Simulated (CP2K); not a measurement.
Consider formic acid dimer at its PBE geometry (Å).

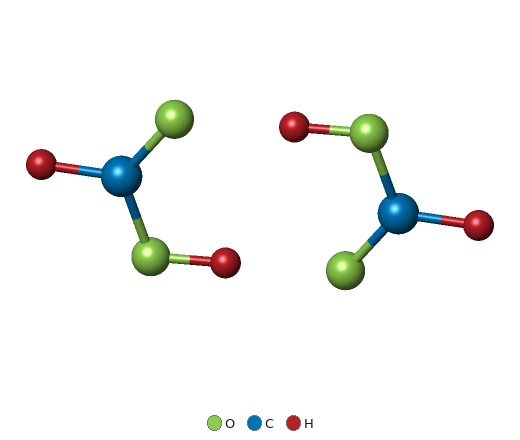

The molecule (oxygen green, carbon blue, hydrogen red).

```xyz
10

O     1.7381    0.2770   -0.6391
C     1.3654   -0.9641   -0.9075
O     0.2718   -1.4714   -0.6410
O    -1.7381   -0.2770    0.6391
C    -1.3654    0.9641    0.9075
O    -0.2718    1.4714    0.6410
H     0.9741    0.7460   -0.1492
H     2.1602   -1.5339   -1.4196
H    -0.9741   -0.7460    0.1492
H    -2.1602    1.5339    1.4196
```

Method: CP2K XAS_TDP, all-electron GAPW, PBEh(45%), aug-cc-pVDZ, TDA, GW2X-corrected core level, no relativity.

Predict the bright core excitations at the O K edge.

Leading lines: O1 535.04 eV, O3 532.61 eV, O4 535.04 eV and O6 532.61 eV. The leading line of an atom is its first one with 35 % of the strongest within 2.5 eV of its lowest line over the strength cut. Core ionisation energies at this level: O3 538.52, O4 539.84, O1 539.84 and O6 538.52 eV.

The first six lines of each atom with a strength over 0.0015:

| atom | energy (eV) | states | strength, one atom | above the computed threshold |
| --- | --- | --- | --- | --- |
| O1 (bonded to C and H, gives 1 H bond) | 535.04 | 1 | 0.0215 |  |
|  | 538.09 | 1 | 0.0017 |  |
|  | 538.66 | 1 | 0.0032 |  |
|  | 539.44 | 2 | 0.0043 |  |
|  | 540.00 | 1 | 0.0253 | yes |
|  | 540.32 | 1 | 0.0049 | yes |
| O3 (bonded to C, takes 1 H bond) | 532.61 | 1 | 0.0356 |  |
|  | 537.88 | 1 | 0.0026 |  |
|  | 538.79 | 1 | 0.0053 | yes |
|  | 539.14 | 1 | 0.0029 | yes |
|  | 539.49 | 1 | 0.0043 | yes |
|  | 540.42 | 1 | 0.0054 | yes |
| O4 (bonded to C and H, gives 1 H bond) | 535.04 | 1 | 0.0215 |  |
|  | 538.09 | 1 | 0.0017 |  |
|  | 538.66 | 1 | 0.0032 |  |
|  | 539.44 | 2 | 0.0043 |  |
|  | 540.00 | 1 | 0.0253 | yes |
|  | 540.32 | 1 | 0.0049 | yes |
| O6 (bonded to C, takes 1 H bond) | 532.61 | 1 | 0.0356 |  |
|  | 537.88 | 1 | 0.0026 |  |
|  | 538.79 | 1 | 0.0053 | yes |
|  | 539.14 | 1 | 0.0029 | yes |
|  | 539.49 | 1 | 0.0043 | yes |
|  | 540.42 | 1 | 0.0054 | yes |

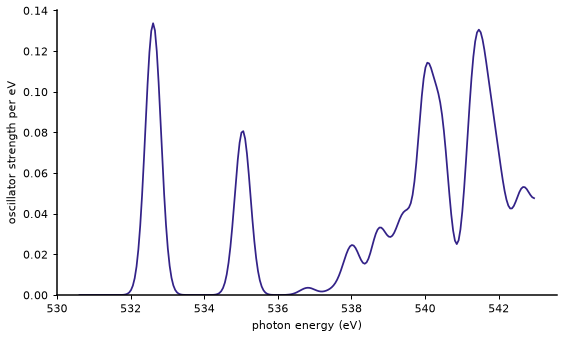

All atoms added, broadened by 0.5 eV.

Lines are vertical, at one geometry, with no vibrational structure. GW2X ionisation energies and lines can be off by 1 to 2 eV either way, and a good line position may hide errors that cancel. These values hold no scalar relativity, about 0.4 eV for O 1s. Rydberg lines, and the discretised continuum above threshold, depend on the basis and the box. This is one low-energy arrangement of the cluster, relaxed without a dispersion correction; others exist.

Measured cost: 28 s on 2 threads of Arm Neoverse V2, shared host (CP2K, core-level spectrum, PBEh(45%), all-electron, C2H4O4, 10 atoms, basis aug-cc-pVDZ).

[Banner, clock and machine lines of the logs are left out without a mark of their own.]

[Logs are printed without paths, hosts, clocks, repeated set-up lines and the standing remarks that a program may print on its own settings, such as how far it seeks lower states.]

[Hosts, paths, dates, database ids (printed as entryN), source tags and the programs' standing remarks are cut or masked in the printed files.]
